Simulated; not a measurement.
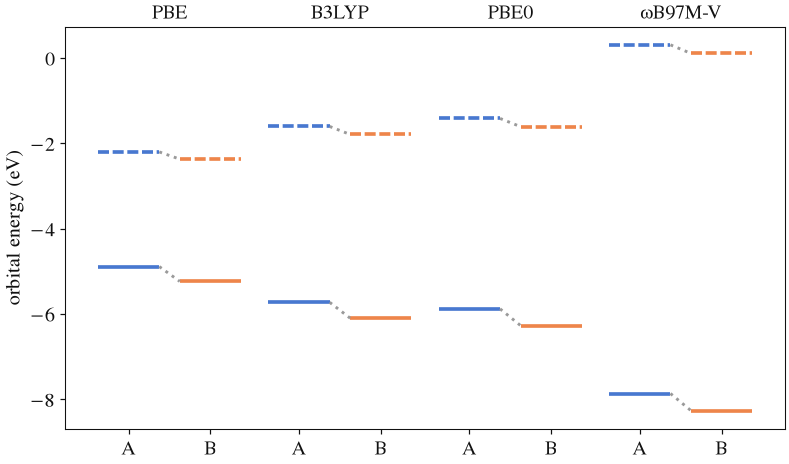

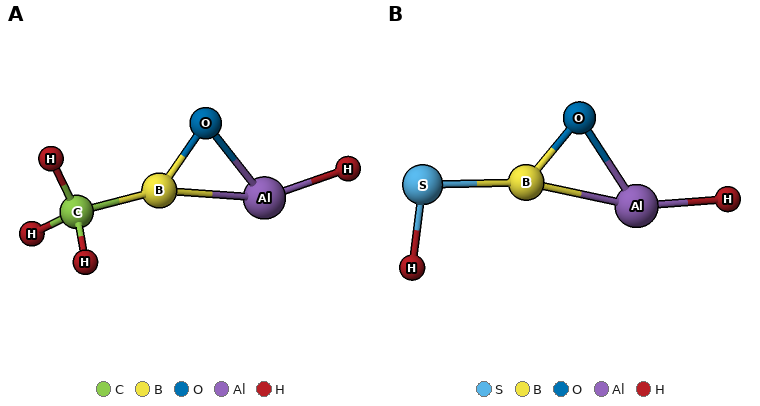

One change: A, CH₄AlBO (SMILES C[B]1[O][AlH]1), becomes B, AlBH₂SO (SMILES S[B]1[O][AlH]1). CH₃ on B is replaced by SH. HOMO (solid) and LUMO (dashed) computed in def2-TZVPP at PBE0-D4/def2-TZVP geometries, both minima by their frequencies, gas phase. Empty levels above zero depend strongly on the basis.

### What does the change do to HOMO and LUMO?

PBE: the HOMO falls by 0.35 eV, the LUMO falls by 0.17 eV, and the separation goes from 2.69 to 2.87 eV. B3LYP: the HOMO falls by 0.37 eV, the LUMO falls by 0.19 eV, and the separation goes from 4.12 to 4.31 eV. PBE0: the HOMO falls by 0.39 eV, the LUMO falls by 0.19 eV, and the separation goes from 4.46 to 4.66 eV. ωB97M-V: the HOMO falls by 0.40 eV, the LUMO falls by 0.20 eV, and the separation goes from 8.17 to 8.37 eV.

### Do the functionals agree on the effect?

They agree on the direction for both levels; the HOMO shift lies between −0.40 and −0.35 eV and the LUMO shift between −0.20 and −0.17 eV, while the separations themselves differ by up to 5.5 eV between functionals.
